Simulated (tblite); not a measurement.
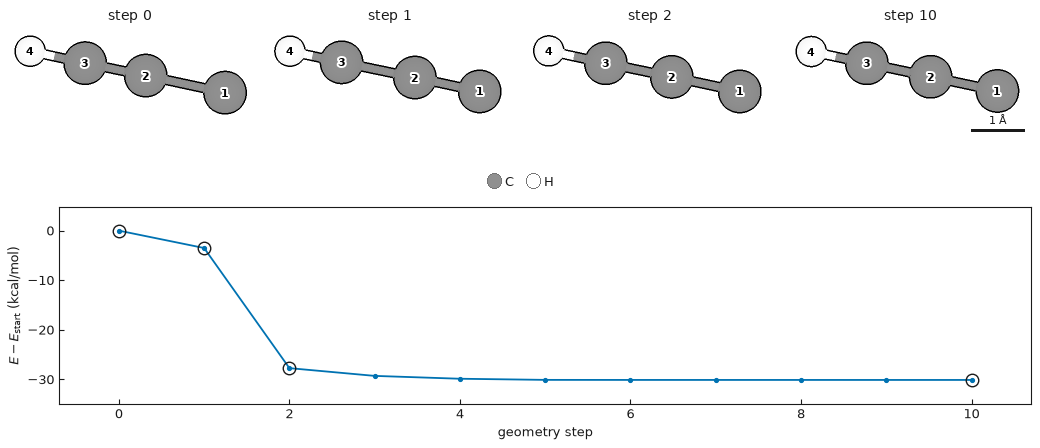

Frames of a relaxation of C3H (charge +1), marked on the history of the run. A ball-and-stick model, seen from a free direction.

Method: GFN2-xTB geometry optimisation, gas phase in tblite 0.8.0. 

Question: Describe the path.

Answer: The energy falls by 30.1 kcal/mol in 10 geometry steps. The largest move after the best rigid fit is that of C1, 0.15 Å. Largest moves by element: C 0.15 Å, H 0.02 Å. Among the contacts that change: C1–C2 1.552 → 1.307 Å, C2–C3 1.184 → 1.247 Å, C3–H4 1.075 → 1.086 Å. Cost: 0.02 s on 1 thread of Arm Neoverse V2, with other jobs on the host. From step 0 to 1: C2 moves most (0.18 Å), energy −3.51 kcal/mol. From step 1 to 2: C3 moves most (0.08 Å), energy −24.2 kcal/mol. From step 2 to 10: H4 moves most (0.05 Å), energy −2.38 kcal/mol.
